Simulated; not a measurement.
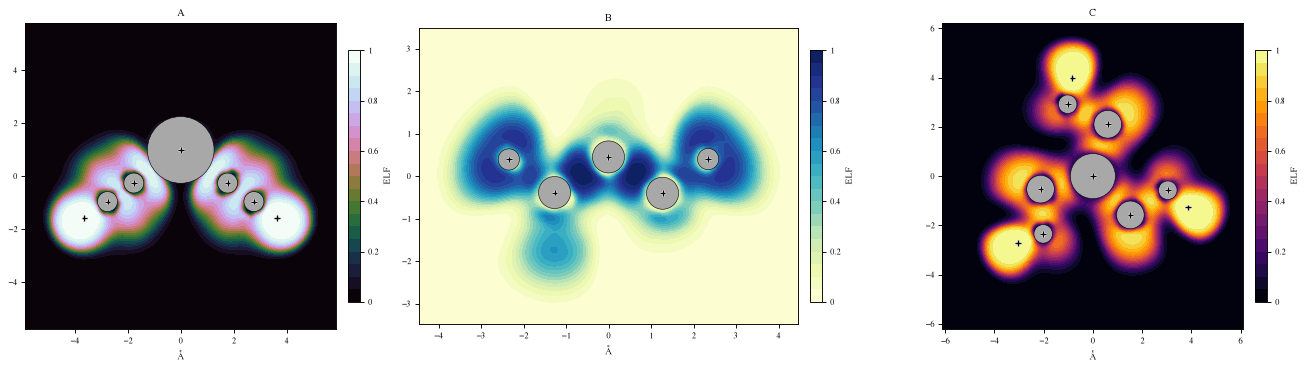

The electron localisation function of 3 systems, each on a plane through atoms (crosses mark nuclei in the plane; grey discs cover the cores).

Theory: RKS PBE0-D4/def2-TZVPP.

System 1: C₈H₄Hf (SMILES C#[C][Hf]([C]#C)([C]#C)[C]#C), the plane of atoms C2, Hf3 and C6. Geometry: PBE0-D4/def2-TZVP; core potentials replace the inner electrons of Hf.

```tsv
atom	x (Å)	y (Å)	z (Å)
C	3.0986	-1.0452	-0.8723
C	1.9852	-0.6686	-0.5612
Hf	0.0001	-0.0011	0.0000
C	-1.3039	-0.0721	-1.7306
C	-2.0364	-0.1053	-2.7005
C	0.1037	2.0340	0.7406
C	0.1579	3.1771	1.1512
C	-0.7845	-1.2966	1.5514
C	-1.2204	-2.0261	2.4210
H	4.0759	-1.3760	-1.1456
H	-2.6791	-0.1355	-3.5522
H	0.2070	4.1801	1.5130
H	-1.6041	-2.6648	3.1853
```

System 2: C₃H₂F₆ (SMILES FC(F)C(F)(F)C(F)F), the plane of atoms F1, C2 and C4. Geometry: PBE0-D4/def2-TZVP.

```xyz
11

F    -1.4170    1.7676    0.7872
C    -0.2528    1.1598    0.5193
F     0.3827    0.9090    1.6853
C    -0.5297   -0.1739   -0.1838
F    -1.0609    0.0937   -1.3891
F    -1.4168   -0.8883    0.5297
C     0.7364   -1.0216   -0.3520
F     0.4576   -2.0839   -1.1204
F     1.6768   -0.2744   -0.9716
H     0.3686    1.8133   -0.0986
H     1.1204   -1.3585    0.6145
```

System 3: C₃H₉GaS₃ (SMILES C[S][Ga]([S]C)[S]C), the plane of atoms S4, C5 and H13. Geometry: PBE0-D4/def2-TZVP.

```yaml
atoms:
  - { symbol: C, position_ang: [1.8162, -0.2194, 2.4973] }
  - { symbol: S, position_ang: [1.9782, -0.6013, 0.7248] }
  - { symbol: Ga, position_ang: [0.0001, 0.0019, 0.0003] }
  - { symbol: S, position_ang: [-0.4950, -0.1996, -2.1248] }
  - { symbol: C, position_ang: [1.0585, -0.8974, -2.7677] }
  - { symbol: S, position_ang: [-1.4816, 0.8062, 1.4001] }
  - { symbol: C, position_ang: [-2.8747, 1.1160, 0.2703] }
  - { symbol: H, position_ang: [1.0197, -0.8035, 2.9557] }
  - { symbol: H, position_ang: [2.7647, -0.4894, 2.9607] }
  - { symbol: H, position_ang: [1.6340, 0.8421, 2.6573] }
  - { symbol: H, position_ang: [1.2785, -1.8599, -2.3085] }
  - { symbol: H, position_ang: [1.8924, -0.2149, -2.6110] }
  - { symbol: H, position_ang: [0.9147, -1.0408, -3.8383] }
  - { symbol: H, position_ang: [-3.6816, 1.5254, 0.8776] }
  - { symbol: H, position_ang: [-2.6071, 1.8408, -0.4970] }
  - { symbol: H, position_ang: [-3.2167, 0.1938, -0.1969] }
```

**Match each panel to its system.**

Panel A is system 1, C₈H₄Hf: the plane holds C, Hf and H. C–C (1.22 Å): the ELF peaks at about 0.90 between the atoms; a short, multiple covalent bond. Panel B is system 2, C₃H₂F₆: the plane holds F and C. C–F (1.34 Å): the ELF peaks at about 0.85 between the atoms (a polar covalent bond). Panel C is system 3, C₃H₉GaS₃: the plane holds C, S, Ga and H. C–S (1.82 Å): the ELF peaks at about 0.90 between the atoms (a covalent bond).

Time and hardware: 3 timed runs behind this (PBE0-D4/def2-TZVPP single point; inputs of 11 to 16 atoms) needed 6 to 8.5 s of wall time each, on one NVIDIA H100 GPU, with 2 threads of AMD EPYC 7R13. Launch command: `dft run in.yaml --threads 2 --pin off --events-out ev --progress --plain --max-ram 32768MiB --backend cuda --devices 0, --max-vram 18GiB`. The hosts and some GPUs were shared with other jobs. The program was a development build.
